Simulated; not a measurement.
# Work function of Cs/Os(0001)

A slab of Cs/Os(0001) between vacuum on both sides (PBE, 7 × 7 k-points in the plane). The curve is the electrostatic potential energy of an electron, averaged over planes parallel to the surface; zero is the Fermi level.

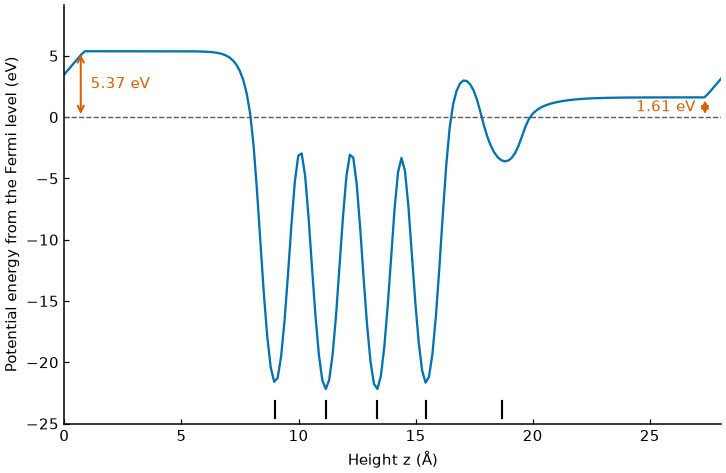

Away from the slab the potential is flat, and its height above the Fermi level is the work function: 1.61 eV on the upper face and 5.37 eV on the lower one. The difference of 3.76 eV is the step that the slab's dipole makes between its two sides. The kink at the cell's edge is the counter-step of the dipole correction. The ticks at the foot mark the five atomic layers, the adsorbate among them, 9.7 Å from the first to the last. There is one Cs atom to 26.0 Å² of surface. Cs sits on the upper face alone, in hcp hollows; whether it would rather sit elsewhere isn't told here. The lower face is bare. Near the atoms the curve depends on how their cores are smoothed; only its flat parts count here. With so few layers the work function can still change by about a tenth of an eV as the slab grows.

Unless a measurement is named, the values are calculated.

Run time: 4.5 min on 4 threads of Arm Neoverse V1, shared host (relaxation of atoms and DOS, PBE, CsOs16, 17 atoms, k-mesh 7×7×1, cutoff 420 eV).
